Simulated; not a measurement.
# MoS2 monolayer (2H): modes against biaxial strain in the plane of the sheet, part 2 of 2

Wanted: the shifts of the zone-centre modes of MoS2 monolayer (2H) with strain.

DFT PBEsol, scalar-relativistic, plane waves, PAW; PAW set soft_1.

So far. Step 3 (Tight relaxation): The largest force component left is 0.015 meV/Å, within the tolerances set.

**4. Zone-centre response at rest**

Phonons follow from the second derivative of the energy, found here by linear response.

The modes at rest are the reference of the series.

Contents of input.yaml:

```yaml
crystal:
  lattice:
    - [3.1406000642, 0.0, 0.0]
    - [-1.5703000321, 2.7198394387, 0.0]
    - [0.0, 0.0, 30.0]
  atoms:
    - { symbol: Mo, position: [0.3333333333, 0.6666666667, 0.3333333333] }
    - { symbol: S, position: [0.6666666667, 0.3333333333, 0.3852806923] }
    - { symbol: S, position: [0.6666666667, 0.3333333333, 0.2813859744] }
  periodic: [true, true, false]
kpoints:
  mp_grid: { grid: [12, 12, 1] }
hamiltonian:
  xc: pbesol
  pseudopotentials: { kind: paw, paw: { folder: soft_1 }, xc_functional: pbe }
scf:
  occupations: { method: fixed }
output:
  eigenvalues: true
phonons:
  method: dfpt
```

Launch:

```console
> dft run input.yaml --threads 4 --pin off --max-ram 16384MiB --backend cpu --events-out ev --progress --plain --runs-dir out
```

Numbers of over 12 decimals in the logs are rounded to 6 here.

The program printed:

```text
[...]
Crystal: 3 atoms, lattice volume = 256.258 Å³
Basis set: ecut = 420 eV, 4961 PW (Γ), exchange–correlation on 48×48×432 points (8 copies of the dense FFT grid, shifted against one another)
Bands: 17, of which v1, the nominal top of the filled ones, is band 13 counted from 1 (12 counted from 0)
Symmetry: 12 space group operations
k-points: 43 of 144 (irreducible under 2 space group operations, time reversal used)
[...]
SCF iter   1: F=—  HF=-6671.600674 eV  |F-HF|=—  |Δ(HF+E_count)|=         —  Δρ=3.93e-2  dr2=5.78e0  ethr=3.10e-3  ⟨swp⟩=7.9  Hψ=5379  notcnv=0  defer=66
[...]
SCF iter  11: F=-6670.174277 eV  HF=-6670.174277 eV  |F-HF|=3.73e-11  |Δ(HF+E_count)|=  1.99e-10  Δρ=3.94e-8  dr2=5.82e-12  ethr=1.00e-12  ⟨swp⟩=21.6  Hψ=9128  notcnv=0
SCF 1 converged in 11 iterations: F = -6670.174277 eV  dr2 = 5.82e-12
[...]
DFPT response loops at Γ: preconditioner auto → none (the input reference at scf.mixing.eps_inf says where Resta's filter doesn't serve); β = 0.50; Broyden in place of MSR1
SCF converged after 11 iterations
Free energy (F): -6670.174277 eV
[...]
Internal energy: -6670.174277 eV  (E = F + TS)
E sigma→0 (E₀):  -6670.174277 eV
Fermi energy:    -5.968622 eV
[...]
--- Band table (eV; the first three rows and the last of 43) ---
  k-point 0: bands = [... 9 lower, -7.8155, -7.4266, -7.4266, -6.0406, -3.0716, -3.0716, -2.7952, -2.7952]
  k-point 1: bands = [... 9 lower, -8.2923, -7.5995, -7.1148, -6.0836, -3.2190, -3.1071, -2.9207, -2.8820]
  k-point 2: bands = [... 9 lower, -8.1506, -8.0049, -7.0302, -6.3013, -3.6041, -3.2856, -3.2095, -2.4509]
  k-point 42: bands = [... 9 lower, -9.2857, -8.9542, -7.5994, -6.4849, -3.6960, -2.9769, -2.8224, -1.1741]
--- Phonons (Γ-DFPT): 4 representative perturbations + reference, on 43 of 144 k-points (Σ response iterations 19) ---
  k mesh reduced under 2 symmetry operations, with k and −k counted as one. Each operation leaves every solved perturbation unchanged. A smaller set is not used because it would not reduce the number of displacements times k-points to solve
  ASR residual: 3.990e-5 → 0.000e0 eV/Å²; symmetrization residual: 7.631e-6 eV/Å²
  ASR residual per site (eV/Å²): 3.99e-5 3.12e-5 3.12e-5
  Γ frequencies (cm⁻¹): 0.00 0.00 0.00 285.72 285.72 386.51 386.51 406.70 472.24
  non-analytic LO–TO correction: not included (Born effective charges unavailable; polar crystals: no LO–TO splitting at Γ)
```

It took 22 s on 4 threads of Intel Xeon Platinum 8488C (Sapphire Rapids), shared host; peak memory 1.1 GiB; 82 s of CPU time.

Reading the cycles: dr2 is the Hartree energy of the density residual (eV), the measure of convergence; HF is the Harris–Foulkes estimate of the energy, which meets the free energy F at convergence.

Numbers from this step:

| Property | Result |
| --- | --- |
| sum-rule residual before enforcement | 3.99e-5 eV/Å² |
| point group | -6m2 |
| highest optical mode at the zone centre (no LO-TO term) | 472.2 cm⁻¹ |
| lowest optical zone-centre mode | 285.7 cm⁻¹ |

Without the LO-TO term. Patterns of degenerate modes are one choice out of their space. Modes at Γ, with each element's share of the kinetic energy:

```
mode  frequency (cm⁻¹)  symmetry  Mo %  S %
   1               0.0  acoustic    60   40
   2               0.0  acoustic    60   40
   3               0.0  acoustic    60   40
   4             285.7       E''     0  100
   5             285.7       E''     0  100
   6             386.5        E'    40   60
   7             386.5        E'    40   60
   8             406.7       A1'     0  100
   9             472.2      A2''    40   60
```

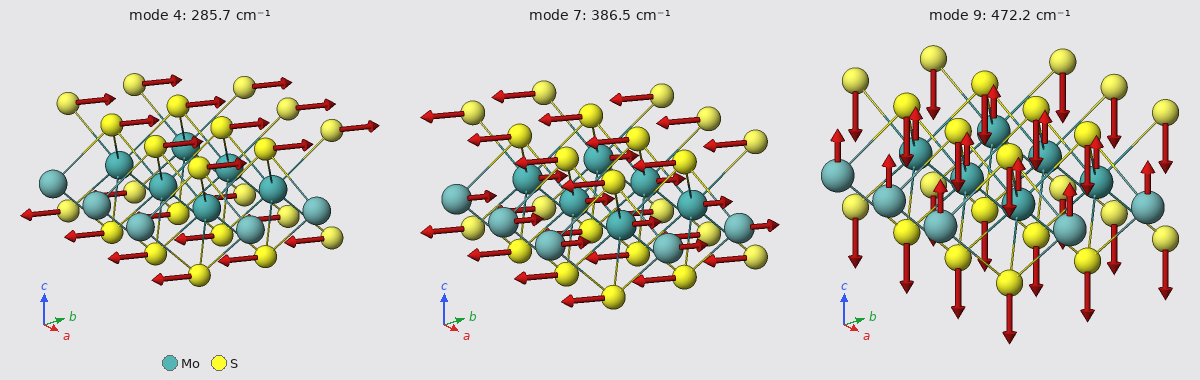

Displacement patterns of modes 4, 7 and 9 at Γ; arrows are exaggerated. 3×2×1 cells are drawn. Some periodic images of atoms are drawn too.

Before it was imposed, the acoustic sum rule was missed by 4.0e-5 eV/Å². Small misses are needed for a sound result but don't prove that mesh and cutoff are converged. The lowest optical mode is real, 286 cm⁻¹.

**5. A member of the series: biaxial strain of +5 % in the plane of the sheet**

The cell takes a biaxial strain of +5 % in the plane of the sheet. The cell is held, and the atoms relax in it.

input.yaml, the sections that differ from step 4:

```yaml
crystal:
  lattice:
    - [3.2976300674, 0.0, 0.0]
    - [-1.6488150337, 2.8558314107, 0.0]
    - [0.0, 0.0, 30.0]
  atoms:
    - { symbol: Mo, position: [0.3333333333, 0.6666666667, 0.3333333333] }
    - { symbol: S, position: [0.6666666667, 0.3333333333, 0.3839178219] }
    - { symbol: S, position: [0.6666666667, 0.3333333333, 0.2827488448] }
  periodic: [true, true, false]
output:
  forces: true
  stress: true
  eigenvalues: true
relax:
  adjacent_minimum: "off"
  f_tol: 0.001
  max_steps: 60
# kpoints, hamiltonian, scf: as in step 4
# phonons: removed
```

The program printed:

```text
[...]
--- Relaxed structure (4 steps of the walk, 4 accepted, 0 SCFs on fresh bases) ---
  F+E_penalty+E_count = -6669.96298750 eV   max|allowed force component| = 4.036e-4 eV/Å
  cell:  # Å, volume = 282.5243 Å³
    - [3.297630, 0.0, 0.0]
    - [-1.648815, 2.855831, 0.0]
    - [0.0, 0.0, 30.0]
  atoms:
    - { symbol: Mo, position: [0.333333, 0.666667, 0.333333] }
    - { symbol: S, position: [0.666667, 0.333333, 0.383606] }
    - { symbol: S, position: [0.666667, 0.333333, 0.283060] }
[key lines of the parts left out:]
SCF converged after 5 iterations
Free energy (F): -6669.962987 eV
Fermi energy:    -5.697755 eV
P = ½ c Tr σ = -7.2002 N/m
```

The job ended after 8.1 s (4 threads; peak memory 0.59 GiB; 30 s of CPU time).

Relaxation path:

```
step  energy less that of the first step (eV)  largest force component (eV/Å)
   1                                   0.0000                          0.1728
   2                                  -0.0009                          0.1140
   3                                  -0.0016                          0.0003
   4                                  -0.0016                          0.0004
```

The run keeps the 12 symmetry operations that it works with, so distortions that break them were not tested.

The relaxed structure:

```xyz
3
Lattice="3.2976 0.0000 0.0000 -1.6488 2.8558 0.0000 0.0000 0.0000 30.0000" Properties=species:S:1:pos:R:3
Mo    0.0000    1.9039   10.0000
S     1.6488    0.9519   11.5082
S     1.6488    0.9519    8.4918
```

This step gave:

```
gap on the k-mesh : 0.7553 eV
area per atom     : 3.139 Å²
```

The largest force component left is 0.40 meV/Å.

**6. Zone-centre modes of the member: biaxial strain of +5 % in the plane of the sheet**

The zone-centre modes follow for biaxial strain of +5 % in the plane of the sheet.

input.yaml, the sections that differ from step 5:

```yaml
crystal:
  lattice:
    - [3.2976300674, 0.0, 0.0]
    - [-1.6488150337, 2.8558314107, 0.0]
    - [0.0, 0.0, 30.0]
  atoms:
    - { symbol: Mo, position: [0.3333333333, 0.6666666667, 0.3333333333] }
    - { symbol: S, position: [0.6666666667, 0.3333333333, 0.3836064757] }
    - { symbol: S, position: [0.6666666667, 0.3333333333, 0.283060191] }
  periodic: [true, true, false]
output:
  eigenvalues: true
phonons:
  method: dfpt
# kpoints, hamiltonian, scf: as in step 5
# relax: removed
```

The program printed:

```text
[...]
Crystal: 3 atoms, lattice volume = 282.524 Å³
Basis set: ecut = 420 eV, 5597 PW (Γ), exchange–correlation on 48×48×432 points (8 copies of the dense FFT grid, shifted against one another)
Bands: 17, of which v1, the nominal top of the filled ones, is band 13 counted from 1 (12 counted from 0)
Symmetry: 12 space group operations
k-points: 43 of 144 (irreducible under 2 space group operations, time reversal used)
[...]
SCF iter   1: F=—  HF=-6671.609753 eV  |F-HF|=—  |Δ(HF+E_count)|=         —  Δρ=4.01e-2  dr2=7.40e0  ethr=3.10e-3  ⟨swp⟩=8.1  Hψ=5255  notcnv=0  defer=53
[...]
SCF iter  11: F=-6669.962987 eV  HF=-6669.962987 eV  |F-HF|=5.28e-11  |Δ(HF+E_count)|=  1.08e-10  Δρ=5.98e-8  dr2=3.95e-11  ethr=1.00e-12  ⟨swp⟩=20.9  Hψ=8733  notcnv=0
SCF 1 converged in 11 iterations: F = -6669.962987 eV  dr2 = 3.95e-11
[...]
SCF converged after 11 iterations
Free energy (F): -6669.962987 eV
[...]
Internal energy: -6669.962987 eV  (E = F + TS)
E sigma→0 (E₀):  -6669.962987 eV
Fermi energy:    -5.697756 eV
[...]
--- Band table (eV; the first three rows and the last of 43) ---
  k-point 0: bands = [... 9 lower, -7.8874, -7.8874, -7.4188, -5.6978, -3.5814, -3.5814, -3.1890, -3.1890]
  k-point 1: bands = [... 9 lower, -8.2952, -8.0297, -7.1305, -5.7938, -3.7002, -3.4073, -3.3953, -3.3013]
  k-point 2: bands = [... 9 lower, -8.6472, -8.3690, -6.9821, -6.1300, -3.7385, -3.6970, -3.5730, -2.9932]
  k-point 42: bands = [... 9 lower, -9.0914, -8.9620, -7.4694, -6.7321, -4.2384, -3.5535, -2.9987, -1.7495]
[...]
ASR residual: 1.510e-4 → 0.000e0 eV/Å²; symmetrization residual: 9.761e-6 eV/Å²
  ASR residual per site (eV/Å²): 1.51e-4 4.40e-5 4.40e-5
  Γ frequencies (cm⁻¹): 0.00 0.00 0.00 268.90 268.90 358.13 358.13 399.04 446.17
[...]
```

Wall time 21 s (4 threads); peak memory 1.2 GiB; 80 s of CPU time.

Numbers from this step:

- sum-rule residual before enforcement: 1.51e-4 eV/Å²
- highest optical mode at the zone centre (no LO-TO term): 446.2 cm⁻¹
- lowest optical zone-centre mode: 268.9 cm⁻¹

Without the LO-TO term. Patterns of degenerate modes are one choice out of their space. The modes at Γ (shares of kinetic energy by element, %):

```
mode  frequency (cm⁻¹)  symmetry  Mo %  S %
   1               0.0  acoustic    60   40
   2               0.0  acoustic    60   40
   3               0.0  acoustic    60   40
   4             268.9       E''     0  100
   5             268.9       E''     0  100
   6             358.1        E'    40   60
   7             358.1        E'    40   60
   8             399.0       A1'     0  100
   9             446.2      A2''    40   60
```

The lowest optical mode is real, 269 cm⁻¹, and the highest lies at 446.2 cm⁻¹.

For the highest optical mode at the zone centre (no LO-TO term), step 4 gave 472 cm⁻¹; this run, with strain 5 %, gives 446 cm⁻¹ (-6 %).

**7. Relaxation of a member: biaxial strain of -3 % in the plane of the sheet**

The cell takes a biaxial strain of -3 % in the plane of the sheet. The cell is held, and the atoms relax in it.

input.yaml, the sections that differ from step 6:

```yaml
crystal:
  lattice:
    - [3.0463820622, 0.0, 0.0]
    - [-1.5231910311, 2.6382442555, 0.0]
    - [0.0, 0.0, 30.0]
  atoms:
    - { symbol: Mo, position: [0.3333333333, 0.6666666667, 0.3333333333] }
    - { symbol: S, position: [0.6666666667, 0.3333333333, 0.3860305619] }
    - { symbol: S, position: [0.6666666667, 0.3333333333, 0.2806361048] }
  periodic: [true, true, false]
output:
  forces: true
  stress: true
  eigenvalues: true
relax:
  adjacent_minimum: "off"
  f_tol: 0.001
  max_steps: 60
# kpoints, hamiltonian, scf: as in step 6
# phonons: removed
```

The program printed:

```text
[...]
Crystal: 3 atoms, lattice volume = 241.113 Å³
Basis set: ecut = 420 eV, 4685 PW (Γ), exchange–correlation on 48×48×432 points (8 copies of the dense FFT grid, shifted against one another)
Bands: 17, of which v1, the nominal top of the filled ones, is band 13 counted from 1 (12 counted from 0)
Symmetry: 12 space group operations
[...]
--- Relaxed structure (4 steps of the walk, 4 accepted, 0 SCFs on fresh bases) ---
  F+E_penalty+E_count = -6670.08562112 eV   max|allowed force component| = 1.309e-5 eV/Å
  cell:  # Å, volume = 241.1130 Å³
    - [3.046382, 0.0, 0.0]
    - [-1.523191, 2.638244, 0.0]
    - [0.0, 0.0, 30.0]
  atoms:
    - { symbol: Mo, position: [0.333333, 0.666667, 0.333333] }
    - { symbol: S, position: [0.666667, 0.333333, 0.386422] }
    - { symbol: S, position: [0.666667, 0.333333, 0.280245] }
[key lines of the parts left out:]
SCF converged after 4 iterations
Free energy (F): -6670.085621 eV
Fermi energy:    -5.832165 eV
P = ½ c Tr σ = 5.8871 N/m
```

The job ended after 6.6 s (4 threads; peak memory 0.58 GiB; 24 s of CPU time).

Relaxation path:

```
step  energy less that of the first step (eV)  largest force component (eV/Å)
   1                                   0.0000                          0.2375
   2                                  -0.0026                          0.0611
   3                                  -0.0028                          0.0000
   4                                  -0.0028                          0.0000
```

The run keeps the 12 symmetry operations that it works with, so distortions that break them were not tested.

The atoms that moved most (Å):

```
atom     dx     dy      dz  length
  S2  0.000  0.000   0.012   0.012
  S3  0.000  0.000  -0.012   0.012
```

The relaxed structure:

```
Mo S
1.0
     3.04638    0.00000    0.00000
    -1.52319    2.63824    0.00000
     0.00000    0.00000   30.00000
Mo S
1 2
Direct
  0.33333 0.66667 0.33333
  0.66667 0.33333 0.38642
  0.66667 0.33333 0.28024
```

This step gave:

```yaml
gap_on_the_k_mesh: 1.768 eV
area_per_atom: 2.679 Å²
```

The largest force component left is 0.013 meV/Å.

**8. Modes of this member: biaxial strain of -3 % in the plane of the sheet**

The zone-centre modes follow for biaxial strain of -3 % in the plane of the sheet.

input.yaml, the sections that differ from step 7:

```yaml
crystal:
  lattice:
    - [3.0463820622, 0.0, 0.0]
    - [-1.5231910311, 2.6382442555, 0.0]
    - [0.0, 0.0, 30.0]
  atoms:
    - { symbol: Mo, position: [0.3333333333, 0.6666666667, 0.3333333333] }
    - { symbol: S, position: [0.6666666667, 0.3333333333, 0.3864220272] }
    - { symbol: S, position: [0.6666666667, 0.3333333333, 0.2802446395] }
  periodic: [true, true, false]
output:
  eigenvalues: true
phonons:
  method: dfpt
# kpoints, hamiltonian, scf: as in step 7
# relax: removed
```

The program printed:

```text
[...]
Crystal: 3 atoms, lattice volume = 241.113 Å³
Basis set: ecut = 420 eV, 4685 PW (Γ), exchange–correlation on 48×48×432 points (8 copies of the dense FFT grid, shifted against one another)
Bands: 17, of which v1, the nominal top of the filled ones, is band 13 counted from 1 (12 counted from 0)
Symmetry: 12 space group operations
k-points: 43 of 144 (irreducible under 2 space group operations, time reversal used)
[...]
k-point 2: bands = [... 9 lower, -7.7877, -7.6972, -6.9790, -6.4689, -3.5584, -2.9773, -2.9647, -2.0796]
  k-point 42: bands = [... 9 lower, -9.4239, -8.9518, -7.6620, -6.3322, -3.5539, -2.7902, -2.4428, -0.8180]
[...]
ASR residual: 2.453e-4 → 0.000e0 eV/Å²; symmetrization residual: 9.371e-6 eV/Å²
  ASR residual per site (eV/Å²): 2.45e-4 3.39e-5 3.39e-5
  Γ frequencies (cm⁻¹): 0.00 0.00 0.00 291.53 291.53 397.19 397.19 410.89 483.26
[...]
[key lines of the parts left out:]
SCF converged after 12 iterations
Free energy (F): -6670.085621 eV
Fermi energy:    -5.832176 eV
```

It took 20 s on 4 threads; peak memory 1 GiB.

This step gave:

```yaml
sum_rule_residual_before_enforcement: 2.45e-4 eV/Å²
highest_optical_mode_at_the_zone_centre_no_lo_to_term: 483.3 cm⁻¹
lowest_optical_zone_centre_mode: 291.5 cm⁻¹
```

Without the LO-TO term. Patterns of degenerate modes are one choice out of their space. The modes at Γ (shares of kinetic energy by element, %):

```
mode  frequency (cm⁻¹)  symmetry  Mo %  S %
   1               0.0  acoustic    60   40
   2               0.0  acoustic    60   40
   3               0.0  acoustic    60   40
   4             291.5       E''     0  100
   5             291.5       E''     0  100
   6             397.2        E'    40   60
   7             397.2        E'    40   60
   8             410.9       A1'     0  100
   9             483.3      A2''    40   60
```

The lowest optical mode is real, 292 cm⁻¹, and the highest lies at 483.3 cm⁻¹.

Between step 4 and this run (strain -3 %) the value for the highest optical mode at the zone centre (no LO-TO term) moves from 472 cm⁻¹ to 483 cm⁻¹ (+2 %).

**9. All members side by side**

The members are set side by side, also those not shown above.

Energies are extrapolated to zero smearing, and E0 is that at rest; the cell is clamped and the atoms are relaxed. State of the crystal along the series:

```
strain (%)  E - E0 (meV/atom)  gap on mesh (eV)
        -3              29.55             1.768
        -2              12.87             1.836
        -1              3.155               1.9
         0                  0             1.806
         1              3.035             1.626
         2              11.91             1.387
         3              26.31             1.162
         4              45.91            0.9516
         5              70.43            0.7553
```

Optical modes are counted from below at rest and tracked from member to member by their patterns, and modes that stay within 0.3 cm⁻¹ of each other stand once; labels, where given, are those at rest; the cell is clamped and the atoms are relaxed. Optical modes along the series:

```
strain (%)  optical mode 1 E'' (cm⁻¹)  optical mode 2 E' (cm⁻¹)  optical mode 3 A1' (cm⁻¹)  optical mode 4 A2'' (cm⁻¹)
        -3                      291.5                     397.2                      410.9                       483.3
        -2                        290                     394.2                      409.5                         480
        -1                        288                     390.7                      408.1                       476.3
         0                      285.7                     386.5                      406.7                       472.2
         1                      283.1                     381.8                      405.2                       467.7
         2                        280                     376.6                      403.8                       462.9
         3                      276.6                     370.9                      402.2                       457.6
         4                      272.9                     364.7                      400.7                       452.1
         5                      268.9                     358.1                        399                       446.2
```

Value and slope at zero strain of a cubic (a lower polynomial where under five rows exist) through the rows within 2 % of rest. Slopes at rest:

```
               mode  frequency (cm⁻¹)  shift per percent of strain (cm⁻¹)
 optical mode 1 E''             285.7                                -2.5
  optical mode 2 E'             386.5                               -4.43
 optical mode 3 A1'             406.7                               -1.44
optical mode 4 A2''             472.2                                -4.3
```

**10. Results**

```json
{
  "members": "9",
  "highest optical mode at the zone centre (no LO-TO term), at rest": "472.2 cm⁻¹",
  "optical mode 1 E'', shift per percent": "-2.50 cm⁻¹",
  "optical mode 2 E', shift per percent": "-4.43 cm⁻¹",
  "optical mode 3 A1', shift per percent": "-1.44 cm⁻¹",
  "optical mode 4 A2'', shift per percent": "-4.30 cm⁻¹"
}
```

In words: The fastest shift in the table of slopes is -4.4 cm⁻¹ for each percent (optical mode 2 E'). These are harmonic frequencies at zero temperature: anharmonic shifts, linewidths and thermal expansion are left out. The starting cell was built on a prototype and not taken from a measurement. The PAW files were made for PBE; the program adapts parts of them to the functional of the run, but their partial waves stay those of PBE, an approximation that was not tested in this session. Only the zone centre was solved, so an instability at another wavevector cannot show here. In a sheet the LO-TO splitting vanishes at the zone centre, so no such term is missing here.

[Logs are printed without paths, hosts, clocks, repeated set-up lines and the standing remarks that a program may print on its own settings, such as how far it seeks lower states.]

[Hosts, paths, dates, database ids (printed as entryN), source tags and the programs' standing remarks are cut or masked in the printed files.]
